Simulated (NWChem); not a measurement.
**CH$_{4}$Si: single-point calculation**

- system: CH$_{4}$Si
- method: CAM-B3LYP/pcseg-1, RKS (NWChem 7.3.0)

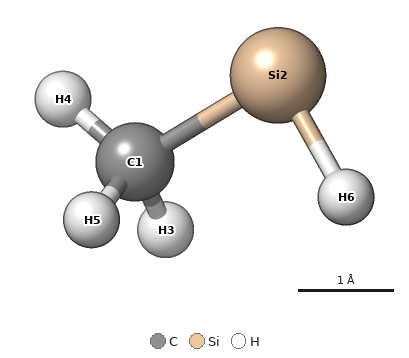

*The structure as given in the input (ball-and-stick view, seen at an oblique angle; atoms are numbered from 1 in the order of the input).*

## Input file
```
start ch4si
memory stack 880 mb heap 220 mb global 1100 mb

geometry units angstrom noautosym nocenter noautoz
  C      4.282850     2.588010    -0.349530
  Si     5.159340     3.169420     1.223630
  H      3.343340     2.085770    -0.085490
  H      4.883520     1.918040    -0.965840
  H      3.990520     3.459430    -0.949780
  H      3.978590     4.017750     1.702920
  bqCl     1.236700    -0.329330     0.644300
  bqC     -0.231600    -0.585130    -0.189800
  bqCl    -1.005100     0.914470    -0.454500
end

basis "ao basis" spherical bse
  C library pcseg-1
  Si library pcseg-1
  H library pcseg-1
  bqCl library Cl pcseg-1
  bqC library C pcseg-1
end

dft
  xc xcamb88 1.00 lyp 0.81 vwn_5 0.19 hfexch 1.00
  cam 0.33 cam_alpha 0.19 cam_beta 0.46
  grid fine
  convergence energy 1e-08
  direct
  iterations 100
  mulliken
  noprint "final vectors analysis"
end

task dft
```

Launch command:
```bash
nwchem ch4si.nw > ch4si.out
```

## Output
```
Northwest Computational Chemistry Package (NWChem) 7.3.0
             --------------------------------------------------------

           Job information
           ---------------

    nwchem branch   = 7.3.0
    use scalapack   = T
    input           = ch4si.nw
    prefix          = ch4si.
    data base       = ./ch4si.db
    status          = startup
    nproc           =        1

           Memory information
           ------------------

    heap     =     28835840 doubles =      220.0 Mbytes
    stack    =    115343357 doubles =      880.0 Mbytes
    global   =    144179200 doubles =     1100.0 Mbytes (distinct from heap & stack)
    total    =    288358397 doubles =     2200.0 Mbytes
    verify   = yes
    hardfail = no

           Directory information
           ---------------------

  0 permanent = .
  0 scratch   = .

                                NWChem Input Module
                                -------------------

 Scaling coordinates for geometry "geometry" by  1.889725989
 (inverse scale =  0.529177249)

                             Geometry "geometry" -> ""
                             -------------------------

 Output coordinates in angstroms (scale by  1.889725989 to convert to a.u.)

  No.       Tag          Charge          X              Y              Z
 ---- ---------------- ---------- -------------- -------------- --------------
    1 C                    6.0000     4.28285000     2.58801000    -0.34953000
    2 Si                  14.0000     5.15934000     3.16942000     1.22363000
    3 H                    1.0000     3.34334000     2.08577000    -0.08549000
    4 H                    1.0000     4.88352000     1.91804000    -0.96584000
    5 H                    1.0000     3.99052000     3.45943000    -0.94978000
    6 H                    1.0000     3.97859000     4.01775000     1.70292000
    7 bqCl                 0.0000     1.23670000    -0.32933000     0.64430000
    8 bqC                  0.0000    -0.23160000    -0.58513000    -0.18980000
    9 bqCl                 0.0000    -1.00510000     0.91447000    -0.45450000

      Atomic Mass
      -----------

      C                 12.000000
      Si                27.976930
      H                  1.007825

 Effective nuclear repulsion energy (a.u.)      48.6037772646

            Nuclear Dipole moment (a.u.)
            ----------------------------
        X                 Y               Z
 ---------------- ---------------- ----------------
   215.6627674673   134.8903985100    27.8459628184

            XYZ format geometry
            -------------------
     9
 geometry
 C                     4.28285000     2.58801000    -0.34953000
 Si                    5.15934000     3.16942000     1.22363000
 H                     3.34334000     2.08577000    -0.08549000
 H                     4.88352000     1.91804000    -0.96584000
 H                     3.99052000     3.45943000    -0.94978000
 H                     3.97859000     4.01775000     1.70292000
 bqCl                  1.23670000    -0.32933000     0.64430000
 bqC                  -0.23160000    -0.58513000    -0.18980000
 bqCl                 -1.00510000     0.91447000    -0.45450000

 ==============================================================================
                                internuclear distances
 ------------------------------------------------------------------------------
       center one      |      center two      | atomic units |  angstroms
 ------------------------------------------------------------------------------
    2 Si               |   1 C                |     3.57608  |     1.89238
    3 H                |   1 C                |     2.07409  |     1.09756
    4 H                |   1 C                |     2.06102  |     1.09064
    5 H                |   1 C                |     2.07451  |     1.09778
    6 H                |   2 Si               |     2.89292  |     1.53087
    8 bqC              |   7 bqCl             |     3.22754  |     1.70794
    9 bqCl             |   7 bqCl             |     5.27097  |     2.78928
    9 bqCl             |   8 bqC              |     3.22760  |     1.70797
 ------------------------------------------------------------------------------
                         number of included internuclear distances:          8
 ==============================================================================

 ==============================================================================
                                 internuclear angles
 ------------------------------------------------------------------------------
        center 1       |       center 2       |       center 3       |  degrees
 ------------------------------------------------------------------------------
    2 Si               |   1 C                |   3 H                |   109.70
    2 Si               |   1 C                |   4 H                |   113.79
    2 Si               |   1 C                |   5 H                |   109.51
    3 H                |   1 C                |   4 H                |   109.04
    3 H                |   1 C                |   5 H                |   105.48
    4 H                |   1 C                |   5 H                |   108.98
    1 C                |   2 Si               |   6 H                |    94.20
    7 bqCl             |   8 bqC              |   9 bqCl             |   109.48
    7 bqCl             |   8 bqC              |   9 bqCl             |   109.48
    9 bqCl             |   8 bqC              |   7 bqCl             |   109.48
 ------------------------------------------------------------------------------
                            number of included internuclear angles:         10
 ==============================================================================

                      Basis "ao basis" -> "" (spherical)
                      -----
  [basis functions not shown]

 Summary of "ao basis" -> "" (spherical)
 ------------------------------------------------------------------------------
       Tag                 Description            Shells   Functions and Types
 ---------------- ------------------------------  ------  ---------------------
 C                          pcseg-1                  6       14   3s2p1d
 Si                         pcseg-1                  8       18   4s3p1d
 H                          pcseg-1                  3        5   2s1p
 bqCl                       pcseg-1                  8       18   4s3p1d
 bqC                        pcseg-1                  6       14   3s2p1d

                                 NWChem DFT Module
                                 -----------------

 Summary of "ao basis" -> "ao basis" (spherical)
 ------------------------------------------------------------------------------
       Tag                 Description            Shells   Functions and Types
 ---------------- ------------------------------  ------  ---------------------
 C                          pcseg-1                  6       14   3s2p1d
 Si                         pcseg-1                  8       18   4s3p1d
 H                          pcseg-1                  3        5   2s1p
 bqCl                       pcseg-1                  8       18   4s3p1d
 bqC                        pcseg-1                  6       14   3s2p1d

  int_init: cando_txs set to always be  F
  Caching 1-el integrals
  itol2e modified to match energy
  convergence criterion.
  tol_rho modified to match energy
  convergence criterion.

            General Information
            -------------------
          SCF calculation type: DFT
          Wavefunction type:  closed shell.
          No. of atoms     :     9
          No. of electrons :    24
           Alpha electrons :    12
            Beta electrons :    12
          Charge           :     0
          Spin multiplicity:     1
          Use of symmetry is: off; symmetry adaption is: off
          Maximum number of iterations: 100
          This is a Direct SCF calculation.
          AO basis - number of functions:   102
                     number of shells:    48
          Convergence on energy requested:  1.00D-08
          Convergence on density requested:  1.00D-05
          Convergence on gradient requested:  5.00D-04

              XC Information
              --------------
                     Hartree-Fock (Exact) Exchange  1.000
                   CAM-Becke88 Exchange Functional  1.000
                      VWN V Correlation Functional  0.190 local
              Lee-Yang-Parr Correlation Functional  0.810

           Range-Separation Parameters
           ---------------------------
           Alpha           :  0.19
           Beta            :  0.46
           Gamma           :  0.33
           Short-Range HF  :     F

             Grid Information
             ----------------
          Grid used for XC integration:  fine
          Radial quadrature: Mura-Knowles
          Angular quadrature: Lebedev.
          Tag              B.-S. Rad. Rad. Pts. Rad. Cut. Ang. Pts.
          ---              ---------- --------- --------- ---------
          C                   0.70       70          13.0       590
          Si                  1.10      123          15.0       770
          H                   0.35       60          14.0       590
          bqCl                1.00      123          17.0       770
          bqC                 0.70       70          17.0       590
          Grid pruning is: on
          Number of quadrature shells:   749
          Spatial weights used:  Erf1

          Convergence Information
          -----------------------
          Convergence aids based upon iterative change in
          total energy or number of iterations.
          Levelshifting, if invoked, occurs when the
          HOMO/LUMO gap drops below (HL_TOL):  1.00D-02
          DIIS, if invoked, will attempt to extrapolate
          using up to (NFOCK): 10 stored Fock matrices.

                    Damping( 0%)  Levelshifting(0.5)       DIIS
                  --------------- ------------------- ---------------
          dE  on:    start            ASAP                start
          dE off:    2 iters        100 iters           100 iters

      Screening Tolerance Information
      -------------------------------
          Density screening/tol_rho:  1.00D-11
          AO Gaussian exp screening on grid/accAOfunc:  18
          CD Gaussian exp screening on grid/accCDfunc:  20
          XC Gaussian exp screening on grid/accXCfunc:  20
          Schwarz screening/accCoul:  1.00D-09

      Superposition of Atomic Density Guess
      -------------------------------------

 Sum of atomic energies:        -328.45297023

      Non-variational initial energy
      ------------------------------

 Total energy =    -329.183914
 1-e energy   =    -548.893962
 2-e energy   =     171.106271
 HOMO         =      -0.221619
 LUMO         =      -0.079766

   Time after variat. SCF:      0.2

     ---------------------------------------------
      Total Density - Mulliken Population Analysis
     ---------------------------------------------

    Atom       Charge   Shell Charges
 -----------   ------   -------------------------------------------------------
    1 C    6     6.87   2.00  0.80  0.51  2.20  1.35  0.01
    2 Si  14    13.51   2.00  2.00  1.15  0.70  5.99  1.31  0.29  0.07
    3 H    1     0.79   0.67  0.11  0.02
    4 H    1     0.82   0.69  0.11  0.02
    5 H    1     0.80   0.67  0.12  0.02
    6 H    1     1.20   0.76  0.43  0.01
    7 X    0     0.00   0.00  0.00 -0.00  0.00  0.00 -0.00  0.00  0.00
    8 X    0     0.00  -0.00 -0.00  0.00 -0.00 -0.00 -0.00
    9 X    0     0.00   0.00  0.00 -0.00  0.00 -0.00 -0.00  0.00 -0.00
   Time prior to 1st pass:      0.2

 Grid_pts file          = ./ch4si.gridpts.0
 Record size in doubles =  12289        No. of grid_pts per rec  =   3070
 Max. records in memory =    208        Max. recs in file   = *********

           Memory utilization after 1st SCF pass:
           Heap Space remaining (MW):        0.00                 585
          Stack Space remaining (MW):      115.34           115342572

   convergence    iter        energy       DeltaE   RMS-Dens  Diis-err    time
 ---------------- ----- ----------------- --------- --------- ---------  ------
 d= 0,ls=0.0,diis     1   -329.8741499171 -3.78D+02  4.72D-03  1.49D-01     2.2
 d= 0,ls=0.0,diis     2   -329.8900114006 -1.59D-02  1.67D-03  2.68D-02     4.1
 d= 0,ls=0.0,diis     3   -329.8929171642 -2.91D-03  5.70D-04  7.51D-03     6.6
 d= 0,ls=0.0,diis     4   -329.8939240998 -1.01D-03  1.23D-04  5.03D-05     9.2
 d= 0,ls=0.0,diis     5   -329.8939348379 -1.07D-05  4.00D-05  2.93D-06    11.7
  Resetting Diis
 d= 0,ls=0.0,diis     6   -329.8939358492 -1.01D-06  6.60D-06  9.17D-08    14.3
 d= 0,ls=0.0,diis     7   -329.8939358848 -3.55D-08  1.27D-06  3.09D-09    16.8
 d= 0,ls=0.0,diis     8   -329.8939358862 -1.49D-09  3.53D-07  4.70D-10    19.3

         Total DFT energy =     -329.893935886248
      One electron energy =     -550.954579444061
           Coulomb energy =      200.195762029629
    Exchange-Corr. energy =      -27.738895736374
 Nuclear repulsion energy =       48.603777264558

 Numeric. integr. density =       23.999999437324

     Total iterative time =     19.2s

     ---------------------------------------------
      Total Density - Mulliken Population Analysis
     ---------------------------------------------

    Atom       Charge   Shell Charges
 -----------   ------   -------------------------------------------------------
    1 C    6     6.52   1.99  0.72  0.48  2.18  1.13  0.02
    2 Si  14    13.67   2.00  1.99  1.18  0.64  5.98  1.58  0.20  0.09
    3 H    1     0.88   0.74  0.12  0.02
    4 H    1     0.89   0.75  0.12  0.02
    5 H    1     0.89   0.74  0.12  0.02
    6 H    1     1.16   0.76  0.40  0.01
    7 X    0     0.00   0.00  0.00 -0.00  0.00  0.00 -0.00  0.00  0.00
    8 X    0     0.00  -0.00 -0.00  0.00 -0.00  0.00 -0.00
    9 X    0     0.00   0.00  0.00 -0.00  0.00 -0.00 -0.00  0.00 -0.00

     -------------------------------------------
      Total Density - Lowdin Population Analysis
     -------------------------------------------

    Atom       Charge   Shell Charges
 -----------   ------   -------------------------------------------------------
    1 C    6     6.44   1.98  0.56  0.41  2.01  1.43  0.05
    2 Si  14    13.65   2.00  1.95  0.92  0.63  5.88  1.55  0.60  0.12
    3 H    1     0.92   0.64  0.23  0.05
    4 H    1     0.94   0.66  0.23  0.05
    5 H    1     0.92   0.64  0.23  0.05
    6 H    1     1.14   0.70  0.42  0.02
    7 X    0     0.00   0.00  0.00  0.00  0.00  0.00  0.00  0.00  0.00
    8 X    0     0.00   0.00  0.00  0.00  0.00  0.00  0.00
    9 X    0     0.00   0.00  0.00  0.00  0.00  0.00  0.00  0.00  0.00

 center of mass
 --------------
 x =   9.10589121 y =   5.63795609 z =   1.27698088

 moments of inertia (a.u.)
 ------------------
         121.934782562699         -15.381364650987         -47.587337982336
         -15.381364650987         136.882577439075         -37.346473456438
         -47.587337982336         -37.346473456438          58.562232012586

     Multipole analysis of the density
     ---------------------------------

     L   x y z        total         alpha         beta         nuclear
     -   - - -        -----         -----         ----         -------
     0   0 0 0     -0.000000    -12.000000    -12.000000     24.000000

     1   1 0 0     -0.308370   -107.985569   -107.985569    215.662767
     1   0 1 0     -0.065822    -67.478110    -67.478110    134.890399
     1   0 0 1     -0.336000    -14.090981    -14.090981     27.845963

     2   2 0 0    -23.461282   -992.880547   -992.880547   1962.299812
     2   1 1 0     -1.291145   -610.519250   -610.519250   1219.747356
     2   1 0 1     -4.577458   -140.461065   -140.461065    276.344672
     2   0 2 0    -15.983518   -395.379358   -395.379358    774.775197
     2   0 1 1     -3.107700    -91.531490    -91.531490    179.955279
     2   0 0 2    -17.512367    -55.960273    -55.960273     94.408179

 Task  times  cpu:       19.3s     wall:       19.3s
 Total times  cpu:       19.4s     wall:       19.4s
```

## Results in brief

- outcome: converged
- total energy: −329.893936 hartree
- basis functions: 102
- dipole moment: 1.17 D
- hardware: 1 thread of Intel Xeon (Granite Rapids), 16 GiB of memory available, shared host
- wall time: 20 s
- peak memory: 0.12 GiB
